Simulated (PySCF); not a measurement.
C₃LaN₃

```yaml
atoms:
  - { symbol: La, position_ang: [0.0000, 0.0000, 0.0000] }
  - { symbol: N, position_ang: [2.3415, 0.0000, 0.0000] }
  - { symbol: C, position_ang: [3.5422, 0.0000, 0.0000] }
  - { symbol: N, position_ang: [-1.1707, 2.0278, 0.0000] }
  - { symbol: C, position_ang: [-1.7711, 3.0677, 0.0000] }
  - { symbol: N, position_ang: [-1.1708, -2.0278, 0.0000] }
  - { symbol: C, position_ang: [-1.7711, -3.0676, 0.0000] }
```

Core potentials replace the inner electrons of La.

Level of theory: RKS BP86, La lcecp-1-SVP with ECP46, N def2-SVP, C def2-SVP; non-relativistic Hamiltonian with scalar-relativistic core potentials where named; density fitting in PySCF 2.14.0.

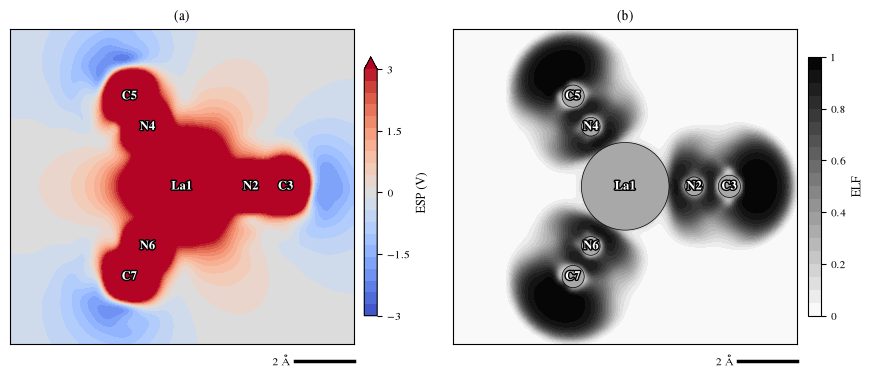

Figure 1. (a) electrostatic potential; (b) ELF on the molecular plane. Grey discs cover the atomic cores in the ELF map.

> What does the map show?

Atoms in the plane: La, N and C. C–N (1.20 Å): the ELF peaks at about 0.90 between the atoms (a short, multiple covalent bond). La–N (2.34 Å): the ELF peaks at about 0.90 in the valence shell of N, 0.6 Å from its nucleus, and drops to about 0.25 between the two atoms: an ionic contact with no shared pair. The ELF also peaks beside C7, C3 and C5, away from the bonds: lone-pair regions. In this plane, outside the dense part of the molecule, the potential is most negative (−2.4 V) near C3, C5 and C7.

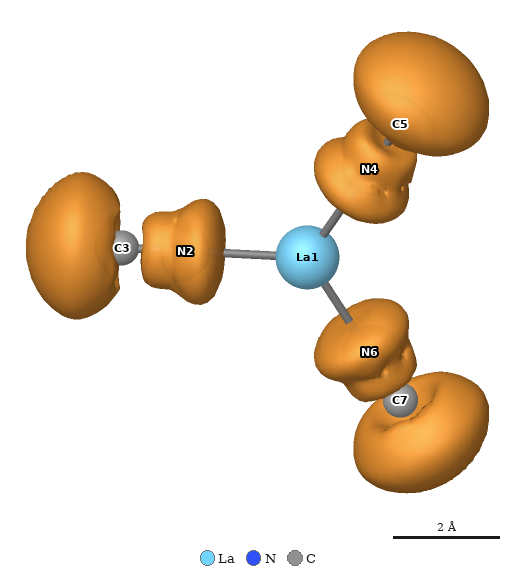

Figure 2. Isosurface of the electron localisation function at 0.75 (orange), seen at a tilt. Core shells and regions of very low density are left out.

> Describe the localisation domains.

The ELF exceeds this value in three regions on N in which the atom's valence shell and bonds are merged and three lobes on C, pointing away from the bonds (lone pairs).

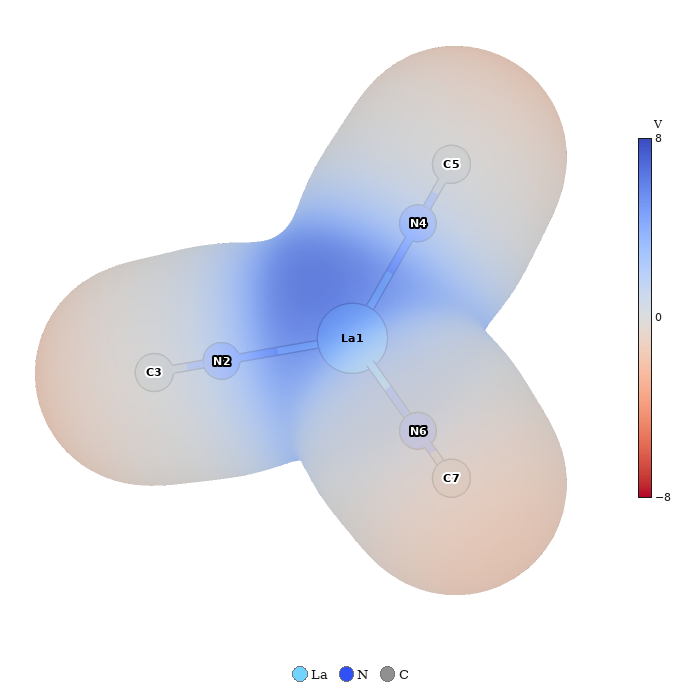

Figure 3. The molecular electrostatic potential painted on the density surface at 0.001 e/bohr³, seen at a tilt; red is negative and blue positive.

> Describe the electrostatic potential map.

The most negative region (about −1.4 V, or −32 kcal/mol for a unit charge) lies over C3, C5 and C7, the most positive (about +6.2 V, or +143 kcal/mol for a unit charge) over La1.

> How polar is the molecule by this calculation?

Its dipole moment is zero.

Time and hardware: the PySCF run behind this (7 atoms in its input) took 17 s (wall time) on 2 threads of Arm Neoverse V1. The host was shared, so the time is rough.
